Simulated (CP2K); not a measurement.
# SnNH2F (SMILES [NH2][Sn][F]) at AM1

Aim: the vertical singlet–triplet gap of SnNH2F at AM1, from 2 runs. 

The calculation is run with CP2K 2026.2.

2 further runs of the same task are left out: 2 set aside as unsound or not needed. Runs told in other sessions of the task aren't counted.

## (1) The system as given

The species is SnNH2F (5 atoms), meant as a singlet with charge 0. As SMILES, `[NH2][Sn][F]`. Geometry: relaxed at PBE0-D4/def2-TZVP. This is one conformer, not always the lowest.

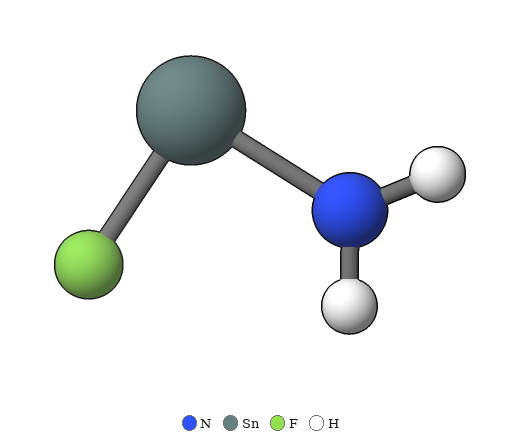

Viewed from a chosen angle; nitrogen blue, tin teal, fluorine green, hydrogen white.

## (2) The energy at AM1

molecule.inp

```
&GLOBAL
  PROJECT_NAME molecule
  RUN_TYPE ENERGY
  PRINT_LEVEL MEDIUM
&END
&FORCE_EVAL
  METHOD QUICKSTEP
  &DFT
    ! Quickstep
    &QS
      METHOD AM1
      EPS_DEFAULT 1.0E-10
      &SE
        &COULOMB
          CUTOFF [angstrom] 50
          RC_RANGE [angstrom] 0
        &END
        &EXCHANGE
          CUTOFF [angstrom] 50
          RC_RANGE [angstrom] 0
        &END
      &END
    &END
    ! no periodic images
    &POISSON
      PERIODIC NONE
      POISSON_SOLVER ANALYTIC
    &END
    ! SCF settings
    &SCF
      SCF_GUESS ATOMIC
      EPS_SCF 1.0E-07
      MAX_SCF 150
      &DIAGONALIZATION
        ALGORITHM STANDARD
      &END
      &MIXING
        METHOD DIRECT_P_MIXING
        ALPHA 0.4
      &END
    &END
    &PRINT
      &MOMENTS
        PERIODIC F
        REFERENCE COM
        MAX_MOMENT 1
      &END
      &MO ON
        ENERGIES T
        OCCUPATION_NUMBERS T
        NDIGITS 6
        &EACH
          QS_SCF 0
        &END
        ADD_LAST NUMERIC
      &END
      &HIRSHFELD OFF
      &END
    &END
  &END
  ! atoms, cell and kinds
  &SUBSYS
    ! vacuum box
    &CELL
      ABC 13.7 15.1 14.6
      PERIODIC NONE
    &END
    &COORD
      N      6.437050     8.248800     6.793400
      Sn     7.078850     7.699600     8.609900
      F      7.706850     5.977400     7.941000
      H      5.993150     9.122600     6.557600
      H      6.533750     7.644400     5.990100
    &END
  &END
&END
```

On the command line:

```console
$ OMP_NUM_THREADS=1 cp2k.psmp -i molecule.inp -o molecule.out
```

The program printed:

```text
CP2K| version string:                                       CP2K version 2026.2
[...]
 GLOBAL| Method name                                                        CP2K
[...]
 GLOBAL| Run type                                                         ENERGY
[...]
                             - Atoms:                                          5
[...]
                             - Spherical basis functions:                     14
[...]
 Number of electrons:                                                         18
[...]
     1 P_Mix/Diag. 0.40E+00    0.0     0.90243287       -26.2540261341 -2.63E+01
[...]
    18 DIIS/Diag.  0.41E-07    0.0     0.00000004       -29.5178827538 -5.33E-14
  *** SCF run converged in    18 steps ***
  Core-core repulsion energy [eV]:                            689.34368875603195
  Core Hamiltonian energy [eV]:                             -1366.68223328399722
  Two-electron integral energy [eV]:                         -251.76778743612238
  Electronic energy [eV]:                                   -1492.56612700205847
  Total energy [eV]:                                         -803.22243824602629
  Atomic reference energy [eV]:                               801.54882609316496
  Heat of formation [kcal/mol]:                               -38.59441616093557
[...]
 SE_DIPOLE| Moment [Debye]          0.92956598      -2.70730231      -1.31788591
 SE_DIPOLE| Derivative [a.u.]       0.00000000       0.00000000       0.00000000
 ENERGY| Total FORCE_EVAL ( QS ) energy [hartree]            -29.517882753783518
[...]
```

Run time: 0.2 s. Hardware: 1 thread of Arm Neoverse V2, shared host.

## (3) The triplet at the same level

mol.inp

```
&GLOBAL
 PROJECT_NAME mol
 RUN_TYPE ENERGY
 PRINT_LEVEL MEDIUM
&END GLOBAL

&FORCE_EVAL
 METHOD Quickstep
 &DFT
  CHARGE 0
  MULTIPLICITY 3
  SPIN_POLARIZED T
  ! Quickstep
  &QS
   METHOD AM1
   EPS_DEFAULT 1.0E-10
   &SE
    &COULOMB
     CUTOFF [angstrom] 50
     RC_RANGE [angstrom] 0
    &END COULOMB
    &EXCHANGE
     CUTOFF [angstrom] 50
     RC_RANGE [angstrom] 0
    &END EXCHANGE
   &END SE
  &END QS
  &POISSON
   PERIODIC NONE
   POISSON_SOLVER ANALYTIC
  &END POISSON
  ! SCF settings
  &SCF
   SCF_GUESS ATOMIC
   EPS_SCF 1.0E-07
   MAX_SCF 150
   &DIAGONALIZATION
    ALGORITHM STANDARD
   &END DIAGONALIZATION
   &MIXING
    METHOD DIRECT_P_MIXING
    ALPHA 0.4
   &END MIXING
  &END SCF
  ! extra output
  &PRINT
   &MOMENTS
    PERIODIC F
    REFERENCE COM
    MAX_MOMENT 1
   &END MOMENTS
   &MO ON
    ENERGIES T
    OCCUPATION_NUMBERS T
    NDIGITS 6
    &EACH
     QS_SCF 0
    &END EACH
    ADD_LAST NUMERIC
   &END MO
   &HIRSHFELD OFF
   &END HIRSHFELD
  &END PRINT
 &END DFT
 &SUBSYS
  ! vacuum box
  &CELL
   ABC [angstrom] 13.7 15.1 14.6
   PERIODIC NONE
  &END CELL
  &COORD
   N      6.437050     8.248800     6.793400
   Sn     7.078850     7.699600     8.609900
   F      7.706850     5.977400     7.941000
   H      5.993150     9.122600     6.557600
   H      6.533750     7.644400     5.990100
  &END COORD
 &END SUBSYS
&END FORCE_EVAL
```

On the command line:

```console
$ OMP_NUM_THREADS=1 cp2k.psmp mol.inp > mol.out
```

The program printed:

```text
CP2K| version string:                                       CP2K version 2026.2
[...]
 GLOBAL| Method name                                                        CP2K
[...]
 GLOBAL| Run type                                                         ENERGY
[...]
                             - Atoms:                                          5
[...]
                             - Spherical basis functions:                     14
[...]
 Number of electrons:                                                         10
[...]
     1 P_Mix/Diag. 0.40E+00    0.0     0.45121644       -26.2540261341 -2.63E+01
[...]
    23 DIIS/Diag.  0.30E-07    0.0     0.00000003       -29.4353020198 -4.97E-14
  *** SCF run converged in    23 steps ***
  Core-core repulsion energy [eV]:                            689.34368875603195
  Core Hamiltonian energy [eV]:                             -1353.58453457357314
  Two-electron integral energy [eV]:                         -273.46891275444142
  Electronic energy [eV]:                                   -1490.31899095079393
  Total energy [eV]:                                         -800.97530219476187
  Atomic reference energy [eV]:                               801.54882609316496
  Heat of formation [kcal/mol]:                                13.22577633973653
[...]
 SE_DIPOLE| Moment [Debye]          0.75948636      -2.83446866      -2.36230608
 SE_DIPOLE| Derivative [a.u.]       0.00000000       0.00000000       0.00000000
 ENERGY| Total FORCE_EVAL ( QS ) energy [hartree]            -29.435302019811658
[...]
```

It took 0.2 s on 1 thread of Arm Neoverse V2, shared host.

## (4) Results

At AM1:

| quantity | value |
| --- | --- |
| singlet: total energy | -29.51788 Eh |
| singlet: dipole moment | 3.15 D |
| singlet: HOMO energy | -9.38 eV |
| singlet: heat of formation | -38.6 kcal/mol |
| triplet: total energy | -29.43530 Eh |
| triplet: dipole moment | 3.77 D |
| triplet: HOMO energy (highest over α and β) | -7.10 eV |
| triplet: heat of formation | 13.2 kcal/mol |
| vertical energy of the triplet above the singlet | 2.247 eV |

In words: At this shape the triplet lies 2.25 eV (52 kcal/mol) above the singlet.
